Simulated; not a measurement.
# Molecular dynamics, with input and output: C₅H₂ (part 1 of 2)

- system: C₅H₂ (slab, 28 atoms in the cell)
- method: DFT PBE, scalar-relativistic, plane waves, PAW, PAW set soft_1, no spin polarisation

The input holds or restrains some coordinates. It belongs to a series of runs on one base structure; here: dynamics from the last frame of the run before.

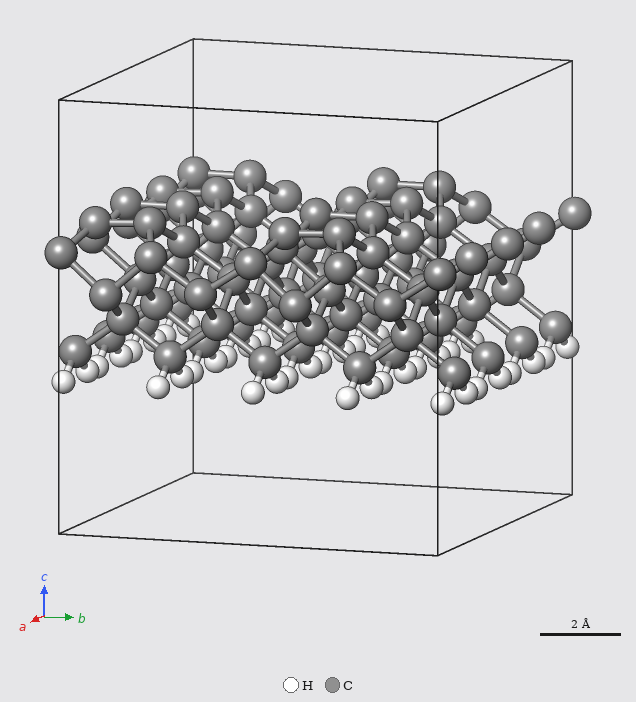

**Figure 1.** The structure as given in the input (ball-and-stick view of the 2 × 2 repeat of the cell, with the vacuum cut short, seen slightly off an axis).

### Input file
```yaml
accuracy: low
crystal:
  lattice:
    - [5.048742, 0.0, 0.0]
    - [0.0, 5.048742, 0.0]
    - [0.0, 0.0, 16.1647]
  atoms:
    - { symbol: H, position: [0.4277868, 0.0, 0.0618632] }
    - { symbol: H, position: [0.0722132, 0.0, 0.0618632] }
    - { symbol: H, position: [0.9277868, 0.0, 0.0618632] }
    - { symbol: H, position: [0.5722132, 0.0, 0.0618632] }
    - { symbol: H, position: [0.4277868, 0.5, 0.0618632] }
    - { symbol: H, position: [0.0722132, 0.5, 0.0618632] }
    - { symbol: H, position: [0.9277868, 0.5, 0.0618632] }
    - { symbol: H, position: [0.5722132, 0.5, 0.0618632] }
    - { symbol: C, position: [0.25, 0.0, 0.1011278] }
    - { symbol: C, position: [0.75, 0.0, 0.1011278] }
    - { symbol: C, position: [0.25, 0.5, 0.1011278] }
    - { symbol: C, position: [0.75, 0.5, 0.1011278] }
    - { symbol: C, position: [0.25, 0.25, 0.1563407] }
    - { symbol: C, position: [0.75, 0.25, 0.1563407] }
    - { symbol: C, position: [0.25, 0.75, 0.1563407] }
    - { symbol: C, position: [0.75, 0.75, 0.1563407] }
    - { symbol: C, position: [0.00268131, 0.24989737, 0.20638629] }
    - { symbol: C, position: [0.49657437, 0.24909458, 0.2063014] }
    - { symbol: C, position: [-0.00348261, 0.74774612, 0.2155002] }
    - { symbol: C, position: [0.50835472, 0.74888343, 0.21605275] }
    - { symbol: C, position: [0.00334679, 0.01473284, 0.26889815] }
    - { symbol: C, position: [0.49968977, 0.0020455, 0.26916762] }
    - { symbol: C, position: [0.00665727, 0.48936082, 0.26958002] }
    - { symbol: C, position: [0.49544731, 0.48046019, 0.2695748] }
    - { symbol: C, position: [0.25327013, 0.09414844, 0.31175649] }
    - { symbol: C, position: [0.75141857, 0.10604796, 0.30573421] }
    - { symbol: C, position: [0.24954407, 0.38785426, 0.31118385] }
    - { symbol: C, position: [0.74895502, 0.39203759, 0.30988811] }
basis:
  ecutwfc: 420.0
kpoints:
  mp_grid: { grid: [2, 2, 1] }
hamiltonian:
  xc: pbe
  pseudopotentials: { kind: paw, paw: { folder: soft_1 } }
scf:
  occupations: { method: fermi_dirac, width: 0.05 }
  lower_state_search: "off"
md:
  timestep: 0.5
  n_steps: 300
  ensemble: nvt_nose_hoover
  temperature: 450.0
  initial_velocities: maxwell_boltzmann
  seed: 681155
  nose_hoover: { tau: 50.0, chain_length: 1 }
  constraints: [{ sites: [0, 1, 2, 3, 4, 5, 6, 7, 8, 9, 10, 11, 12, 13, 14, 15] }]
```

Launch command:
```bash
dft run input.yaml --threads 1 --pin off --max-ram 3072MiB --backend cpu --events-out ev --progress --plain --runs-dir out
```

### Output
```
Warning: md: disabling space-group detection — thermal motion breaks the input geometry's symmetry, so no spatial operation reduces the k-mesh or symmetrises the density; time reversal is kept, so that k and −k are solved as one point where they differ and the mesh holds both, and exact exchange and, on two spinor components, a DFT+U term hold to it where the run has them: on two components no moment then forms, and a state that bears one, which a typed moment (crystal.atoms[].spin; refused beside efield: under a hybrid functional) reaches, can lie lower, under hf by electronvolts; crystal.symmetry.detect: false (a key that needs symmetry detection or time reversal refuses this as the deck is read) with time_reversal: false beside it drops time reversal too
Engine: dft, aarch64-unknown-linux-gnu
Pseudopotentials: kind: paw
Pseudopotential: H, paw, valence charge 1, recommended cutoff 420 eV (normal), [file]
Pseudopotential: C, paw, valence charge 4, recommended cutoff 420 eV (normal), [file]
Functional definition: PBE
  parameter kappa = 0.804
  parameter beta = 0.06672455060314922
  exchange = pbe_x(kappa = kappa, mu = beta*pi^2/3)
  correlation = pbe_c(beta = beta)
Crystal: 28 atoms, lattice volume = 412.035 Å³
Basis set: ecut = 420 eV, 8035 PW (Γ), exchange–correlation on 72×72×240 points (8 copies of the dense FFT grid, shifted against one another)
Bands: 72, of which v1, the nominal top of the filled ones, is band 44 counted from 1 (43 counted from 0)
Symmetry: 1 space group operations
k-points: 4
Non-local potential: H, projectors of the file, l = 0: 2, l = 1: 1
Non-local potential: C, projectors of the file, l = 0: 2, l = 1: 2, l = 2: 1
PAW form: soft (Blöchl's): semilocal exchange-correlation on the pseudo side does not see the compensation charge
PAW one-centre angular grid: H, 110 points (default); XC on 64 Gauss nodes
PAW one-centre angular grid: C, 110 points (default); XC on 64 Gauss nodes
Initial density: superposition of atomic densities (neutral atoms: chi_scale 0, normalization atom)
Initial wavefunctions: pseudopotential atomic-orbital guess
Functional: x = pbe(κ = 0.804, μ = 0.2195149727645171), c = pbe(β = 0.06672455060314922)
SCF iter   1: F=—  HF=-5134.351522 eV  |F-HF|=—  |Δ(HF+E_count)|=         —  Δρ=9.03e-2  dr2=3.12e1  ethr=3.10e-3  ⟨swp⟩=8.0  Hψ=1584  notcnv=0  defer=64
preconditioner: auto → Resta (q_TF=auto, 2.109 Å⁻¹)  ε∞=2.1  [insulator: Δε(μ)=1.598 eV  Ē_g=16.711 eV  σ=0.050 eV  W_gap=1.00  n_scr=66 (ndim 8)  ℏωp=17.2 eV  f_vac=0.556  D(μ)=0.00/eV (n_scr^D=0)  ε∞_Penn≈2.1  vacuum switching on, ρ_ref=2.0e-2 e/Å³]
SCF iter   2: F=—  HF=-5124.624085 eV  |F-HF|=—  |Δ(HF+E_count)|=    9.73e0  Δρ=4.17e-2  dr2=5.63e0  ethr=3.10e-3  ⟨swp⟩=4.0  Hψ=655  notcnv=0  defer=85
SCF iter   3: F=—  HF=-5122.913261 eV  |F-HF|=—  |Δ(HF+E_count)|=    1.71e0  Δρ=1.07e-2  dr2=7.57e-1  ethr=3.10e-3  ⟨swp⟩=4.5  Hψ=530  notcnv=0  defer=83
SCF iter   4: F=—  HF=-5122.821161 eV  |F-HF|=—  |Δ(HF+E_count)|=   9.21e-2  Δρ=6.26e-3  dr2=2.42e-1  ethr=8.60e-4  ⟨swp⟩=3.8  Hψ=474  notcnv=0  defer=82
SCF iter   5: F=—  HF=-5122.794866 eV  |F-HF|=—  |Δ(HF+E_count)|=   2.63e-2  Δρ=2.18e-3  dr2=2.30e-2  ethr=2.75e-4  ⟨swp⟩=2.5  Hψ=379  notcnv=0  defer=82
SCF iter   6: F=—  HF=-5122.795725 eV  |F-HF|=—  |Δ(HF+E_count)|=   8.58e-4  Δρ=1.11e-3  dr2=4.75e-3  ethr=2.61e-5  ⟨swp⟩=2.0  Hψ=323  notcnv=0  defer=82
SCF iter   7: F=—  HF=-5122.796941 eV  |F-HF|=—  |Δ(HF+E_count)|=   1.22e-3  Δρ=7.76e-4  dr2=3.22e-3  ethr=5.40e-6  ⟨swp⟩=2.0  Hψ=351  notcnv=0  defer=82
SCF iter   8: F=—  HF=-5122.796841 eV  |F-HF|=—  |Δ(HF+E_count)|=   1.00e-4  Δρ=2.05e-4  dr2=1.46e-4  ethr=3.66e-6  ⟨swp⟩=2.0  Hψ=252  notcnv=0  defer=82
SCF iter   9: F=—  HF=-5122.796938 eV  |F-HF|=—  |Δ(HF+E_count)|=   9.67e-5  Δρ=6.82e-5  dr2=1.13e-5  ethr=1.66e-7  ⟨swp⟩=2.0  Hψ=379  notcnv=0  defer=82
SCF iter  10: F=—  HF=-5122.797032 eV  |F-HF|=—  |Δ(HF+E_count)|=   9.38e-5  Δρ=1.65e-5  dr2=9.09e-7  ethr=1.29e-8  ⟨swp⟩=2.0  Hψ=439  notcnv=0  defer=82
SCF iter  11: F=—  HF=-5122.797032 eV  |F-HF|=—  |Δ(HF+E_count)|=   6.27e-7  Δρ=3.43e-6  dr2=4.28e-8  ethr=1.03e-9  ⟨swp⟩=2.0  Hψ=402  notcnv=0  defer=82
SCF iter  12: F=-5122.797032 eV  HF=-5122.797032 eV  |F-HF|=3.72e-9  |Δ(HF+E_count)|=   2.46e-8  Δρ=1.14e-6  dr2=3.36e-9  ethr=3.18e-11  ⟨swp⟩=5.0  Hψ=903  notcnv=0
SCF 1 converged in 12 iterations: F = -5122.797032 eV  dr2 = 3.36e-9
  greatest PAW one-centre occupation: 0.671 electrons in one spin orbital (limit 2), on the C atom at site 16 (counted from 0), in its partial waves of l = 0
md step     0: t =     0.00 fs  T =   450.0 K  F+E_penalty+E_count = -5122.79703220 eV  E_kin = 0.698004 eV  conserved = -5122.09902820 eV  (12 SCF iters)
Initial density: handed on by an earlier stage of this run
Initial wavefunctions: those handed on with the density
iter 1 solved again at ethr=2.94e-6 eV; its pass at ethr=3.10e-3 eV (dr2=2.59e-3 eV) is discarded
SCF iter   1: F=—  HF=-5122.814554 eV  |F-HF|=—  |Δ(HF+E_count)|=         —  Δρ=8.64e-4  dr2=2.70e-3  ethr=2.94e-6  ⟨swp⟩=7.2  Hψ=1534  notcnv=0
preconditioner: auto → Resta (q_TF=auto, 2.109 Å⁻¹)  ε∞=2.3  [insulator: Δε(μ)=0.704 eV  Ē_g=15.211 eV  σ=0.050 eV  W_gap=1.00  n_scr=66 (ndim 8)  ℏωp=17.2 eV  f_vac=0.586  D(μ)=0.03/eV (n_scr^D=0)  ε∞_Penn≈2.3  vacuum switching on, ρ_ref=1.7e-2 e/Å³]
SCF iter   2: F=—  HF=-5122.814142 eV  |F-HF|=—  |Δ(HF+E_count)|=   4.12e-4  Δρ=5.13e-4  dr2=1.20e-3  ethr=2.94e-6  ⟨swp⟩=2.0  Hψ=408  notcnv=0
SCF iter   3: F=—  HF=-5122.813994 eV  |F-HF|=—  |Δ(HF+E_count)|=   1.48e-4  Δρ=2.60e-4  dr2=2.48e-4  ethr=1.36e-6  ⟨swp⟩=2.0  Hψ=385  notcnv=0
SCF iter   4: F=—  HF=-5122.813974 eV  |F-HF|=—  |Δ(HF+E_count)|=   1.99e-5  Δρ=1.30e-4  dr2=5.77e-5  ethr=2.81e-7  ⟨swp⟩=2.0  Hψ=287  notcnv=0
SCF iter   5: F=—  HF=-5122.813985 eV  |F-HF|=—  |Δ(HF+E_count)|=   1.09e-5  Δρ=4.91e-5  dr2=8.47e-6  ethr=6.56e-8  ⟨swp⟩=2.2  Hψ=382  notcnv=0
SCF iter   6: F=—  HF=-5122.814048 eV  |F-HF|=—  |Δ(HF+E_count)|=   6.32e-5  Δρ=1.70e-5  dr2=6.52e-7  ethr=9.63e-9  ⟨swp⟩=2.0  Hψ=351  notcnv=0
SCF iter   7: F=—  HF=-5122.814048 eV  |F-HF|=—  |Δ(HF+E_count)|=   1.11e-7  Δρ=4.38e-6  dr2=8.36e-8  ethr=7.40e-10  ⟨swp⟩=2.5  Hψ=416  notcnv=0
SCF iter   8: F=-5122.814048 eV  HF=-5122.814048 eV  |F-HF|=1.56e-9  |Δ(HF+E_count)|=   5.30e-9  Δρ=1.07e-6  dr2=3.30e-9  ethr=3.18e-11  ⟨swp⟩=5.0  Hψ=927  notcnv=0
SCF 2 converged in 8 iterations: F = -5122.814048 eV  dr2 = 3.30e-9
md step     1: t =     0.50 fs  T =   460.9 K  F+E_penalty+E_count = -5122.81404826 eV  E_kin = 0.714962 eV  conserved = -5122.09908584 eV  (8 SCF iters)
[... from here on the SCF iterations and repeated set-up lines of each step are left out, up to the last step ...]
md step     2: t =     1.00 fs  T =   472.0 K  F+E_penalty+E_count = -5122.83125999 eV  E_kin = 0.732107 eV  conserved = -5122.09914851 eV  (8 SCF iters)
md step     3: t =     1.50 fs  T =   482.5 K  F+E_penalty+E_count = -5122.84767643 eV  E_kin = 0.748447 eV  conserved = -5122.09921342 eV  (8 SCF iters)
md step     4: t =     2.00 fs  T =   491.9 K  F+E_penalty+E_count = -5122.86226975 eV  E_kin = 0.762953 eV  conserved = -5122.09927818 eV  (8 SCF iters)
md step     5: t =     2.50 fs  T =   499.4 K  F+E_penalty+E_count = -5122.87401886 eV  E_kin = 0.774603 eV  conserved = -5122.09934069 eV  (3 SCF iters)
md step     6: t =     3.00 fs  T =   504.4 K  F+E_penalty+E_count = -5122.88195084 eV  E_kin = 0.782422 eV  conserved = -5122.09939907 eV  (2 SCF iters)
md step     7: t =     3.50 fs  T =   506.4 K  F+E_penalty+E_count = -5122.88517987 eV  E_kin = 0.785526 eV  conserved = -5122.09945084 eV  (2 SCF iters)
md step     8: t =     4.00 fs  T =   504.9 K  F+E_penalty+E_count = -5122.88294402 eV  E_kin = 0.783154 eV  conserved = -5122.09949329 eV  (2 SCF iters)
md step     9: t =     4.50 fs  T =   499.5 K  F+E_penalty+E_count = -5122.87464118 eV  E_kin = 0.774709 eV  conserved = -5122.09952444 eV  (2 SCF iters)
md step    10: t =     5.00 fs  T =   489.8 K  F+E_penalty+E_count = -5122.85986546 eV  E_kin = 0.759790 eV  conserved = -5122.09954143 eV  (8 SCF iters)
md step    11: t =     5.50 fs  T =   475.9 K  F+E_penalty+E_count = -5122.83844501 eV  E_kin = 0.738233 eV  conserved = -5122.09954164 eV  (2 SCF iters)
md step    12: t =     6.00 fs  T =   457.8 K  F+E_penalty+E_count = -5122.81048145 eV  E_kin = 0.710148 eV  conserved = -5122.09952275 eV  (2 SCF iters)
md step    13: t =     6.50 fs  T =   435.8 K  F+E_penalty+E_count = -5122.77638871 eV  E_kin = 0.675959 eV  conserved = -5122.09948231 eV  (3 SCF iters)
md step    14: t =     7.00 fs  T =   410.3 K  F+E_penalty+E_count = -5122.73692679 eV  E_kin = 0.636436 eV  conserved = -5122.09941919 eV  (2 SCF iters)
md step    15: t =     7.50 fs  T =   382.1 K  F+E_penalty+E_count = -5122.69322380 eV  E_kin = 0.592713 eV  conserved = -5122.09933306 eV  (3 SCF iters)
md step    16: t =     8.00 fs  T =   352.2 K  F+E_penalty+E_count = -5122.64677685 eV  E_kin = 0.546293 eV  conserved = -5122.09922470 eV  (2 SCF iters)
md step    17: t =     8.50 fs  T =   321.7 K  F+E_penalty+E_count = -5122.59942122 eV  E_kin = 0.499011 eV  conserved = -5122.09909865 eV  (3 SCF iters)
md step    18: t =     9.00 fs  T =   292.0 K  F+E_penalty+E_count = -5122.55326046 eV  E_kin = 0.452967 eV  conserved = -5122.09896218 eV  (2 SCF iters)
md step    19: t =     9.50 fs  T =   264.6 K  F+E_penalty+E_count = -5122.51055196 eV  E_kin = 0.410408 eV  conserved = -5122.09882387 eV  (2 SCF iters)
md step    20: t =    10.00 fs  T =   240.8 K  F+E_penalty+E_count = -5122.47355301 eV  E_kin = 0.373580 eV  conserved = -5122.09869653 eV  (7 SCF iters)
md step    21: t =    10.50 fs  T =   222.1 K  F+E_penalty+E_count = -5122.44434018 eV  E_kin = 0.344544 eV  conserved = -5122.09859198 eV  (3 SCF iters)
md step    22: t =    11.00 fs  T =   209.5 K  F+E_penalty+E_count = -5122.42462162 eV  E_kin = 0.325000 eV  conserved = -5122.09851914 eV  (2 SCF iters)
md step    23: t =    11.50 fs  T =   203.8 K  F+E_penalty+E_count = -5122.41557118 eV  E_kin = 0.316113 eV  conserved = -5122.09848707 eV  (3 SCF iters)
md step    24: t =    12.00 fs  T =   205.3 K  F+E_penalty+E_count = -5122.41771054 eV  E_kin = 0.318404 eV  conserved = -5122.09850042 eV  (2 SCF iters)
md step    25: t =    12.50 fs  T =   213.8 K  F+E_penalty+E_count = -5122.43085698 eV  E_kin = 0.331699 eV  conserved = -5122.09855621 eV  (3 SCF iters)
md step    26: t =    13.00 fs  T =   229.0 K  F+E_penalty+E_count = -5122.45414666 eV  E_kin = 0.355149 eV  conserved = -5122.09864775 eV  (2 SCF iters)
md step    27: t =    13.50 fs  T =   249.7 K  F+E_penalty+E_count = -5122.48612613 eV  E_kin = 0.387319 eV  conserved = -5122.09876640 eV  (3 SCF iters)
md step    28: t =    14.00 fs  T =   274.9 K  F+E_penalty+E_count = -5122.52489607 eV  E_kin = 0.426328 eV  conserved = -5122.09890108 eV  (2 SCF iters)
md step    29: t =    14.50 fs  T =   303.0 K  F+E_penalty+E_count = -5122.56828328 eV  E_kin = 0.470023 eV  conserved = -5122.09904060 eV  (2 SCF iters)
md step    30: t =    15.00 fs  T =   332.8 K  F+E_penalty+E_count = -5122.61401755 eV  E_kin = 0.516147 eV  conserved = -5122.09917554 eV  (7 SCF iters)
md step    31: t =    15.50 fs  T =   362.6 K  F+E_penalty+E_count = -5122.65989410 eV  E_kin = 0.562503 eV  conserved = -5122.09929724 eV  (3 SCF iters)
md step    32: t =    16.00 fs  T =   391.4 K  F+E_penalty+E_count = -5122.70390860 eV  E_kin = 0.607090 eV  conserved = -5122.09939923 eV  (2 SCF iters)
md step    33: t =    16.50 fs  T =   417.9 K  F+E_penalty+E_count = -5122.74435886 eV  E_kin = 0.648202 eV  conserved = -5122.09947728 eV  (3 SCF iters)
md step    34: t =    17.00 fs  T =   441.3 K  F+E_penalty+E_count = -5122.77991299 eV  E_kin = 0.684499 eV  conserved = -5122.09953005 eV  (2 SCF iters)
md step    35: t =    17.50 fs  T =   461.0 K  F+E_penalty+E_count = -5122.80964561 eV  E_kin = 0.715043 eV  conserved = -5122.09955714 eV  (3 SCF iters)
md step    36: t =    18.00 fs  T =   476.6 K  F+E_penalty+E_count = -5122.83304659 eV  E_kin = 0.739311 eV  conserved = -5122.09955823 eV  (2 SCF iters)
md step    37: t =    18.50 fs  T =   488.1 K  F+E_penalty+E_count = -5122.85000589 eV  E_kin = 0.757176 eV  conserved = -5122.09953660 eV  (3 SCF iters)
md step    38: t =    19.00 fs  T =   495.7 K  F+E_penalty+E_count = -5122.86077831 eV  E_kin = 0.768878 eV  conserved = -5122.09949612 eV  (2 SCF iters)
md step    39: t =    19.50 fs  T =   499.6 K  F+E_penalty+E_count = -5122.86593188 eV  E_kin = 0.774971 eV  conserved = -5122.09944043 eV  (2 SCF iters)
md step    40: t =    20.00 fs  T =   500.5 K  F+E_penalty+E_count = -5122.86628370 eV  E_kin = 0.776260 eV  conserved = -5122.09937403 eV  (8 SCF iters)
md step    41: t =    20.50 fs  T =   498.8 K  F+E_penalty+E_count = -5122.86282684 eV  E_kin = 0.773728 eV  conserved = -5122.09930210 eV  (3 SCF iters)
md step    42: t =    21.00 fs  T =   495.4 K  F+E_penalty+E_count = -5122.85665214 eV  E_kin = 0.768458 eV  conserved = -5122.09922926 eV  (2 SCF iters)
md step    43: t =    21.50 fs  T =   491.0 K  F+E_penalty+E_count = -5122.84886874 eV  E_kin = 0.761554 eV  conserved = -5122.09916029 eV  (3 SCF iters)
md step    44: t =    22.00 fs  T =   486.1 K  F+E_penalty+E_count = -5122.84052771 eV  E_kin = 0.754062 eV  conserved = -5122.09909991 eV  (2 SCF iters)
md step    45: t =    22.50 fs  T =   481.5 K  F+E_penalty+E_count = -5122.83255200 eV  E_kin = 0.746903 eV  conserved = -5122.09905260 eV  (3 SCF iters)
md step    46: t =    23.00 fs  T =   477.6 K  F+E_penalty+E_count = -5122.82567698 eV  E_kin = 0.740812 eV  conserved = -5122.09902009 eV  (3 SCF iters)
md step    47: t =    23.50 fs  T =   474.7 K  F+E_penalty+E_count = -5122.82040382 eV  E_kin = 0.736293 eV  conserved = -5122.09900333 eV  (2 SCF iters)
md step    48: t =    24.00 fs  T =   472.9 K  F+E_penalty+E_count = -5122.81697013 eV  E_kin = 0.733584 eV  conserved = -5122.09900417 eV  (2 SCF iters)
md step    49: t =    24.50 fs  T =   472.3 K  F+E_penalty+E_count = -5122.81533869 eV  E_kin = 0.732651 eV  conserved = -5122.09902196 eV  (2 SCF iters)
md step    50: t =    25.00 fs  T =   472.7 K  F+E_penalty+E_count = -5122.81520613 eV  E_kin = 0.733194 eV  conserved = -5122.09905484 eV  (8 SCF iters)
md step    51: t =    25.50 fs  T =   473.6 K  F+E_penalty+E_count = -5122.81603134 eV  E_kin = 0.734677 eV  conserved = -5122.09909990 eV  (2 SCF iters)
```

Time and hardware: the PBE dynamics run behind this (28 atoms in its input) took 17 min of wall time on one thread of Arm Neoverse V1, with a peak memory of 0.59 GiB. The host was shared with other jobs. The program was a development build.
